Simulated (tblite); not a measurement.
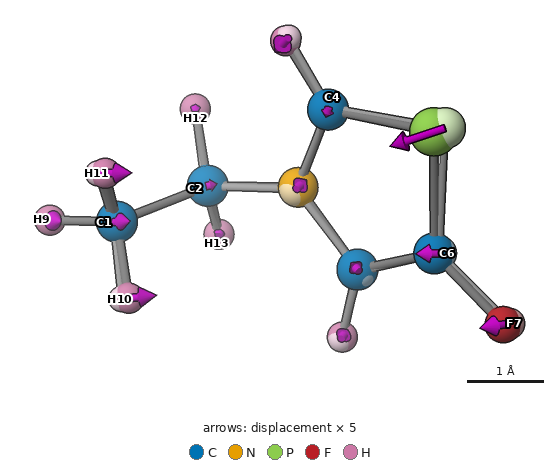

A relaxation of C5H7FNP. The starting structure is drawn faded, the final one solid; purple arrows show the displacements, 5 times their true length. The two geometries are superimposed by the best rigid fit.

The picture is a ball-and-stick view, seen at a tilt.

Level of theory: GFN2-xTB geometry optimisation, gas phase (tblite 0.8.0). 

Atoms of which element are displaced furthest, and by how much?

Answer. Phosphorus: up to 0.16 Å, against 0.10 Å for hydrogen.

What happened in the run?

Answer. The energy falls by 0.423 eV in 37 geometry steps. The P atom moves most after the best rigid fit: 0.16 Å. Largest moves by element: P 0.16 Å, H 0.10 Å, F 0.10 Å, C 0.07 Å, N 0.06 Å. Some distances before and after: C–P 1.848 → 1.718 Å, C–P 1.833 → 1.763 Å, C–N 1.390 → 1.350 Å, C–N 1.468 → 1.443 Å. Bond angles that change, for instance: P–C–H 122.4° → 126.1°, C–P–C 83.1° → 86.6°, N–C–H 122.2° → 118.8°. The run took 0.39 s on 1 thread of Arm Neoverse N1, with other jobs on the host.
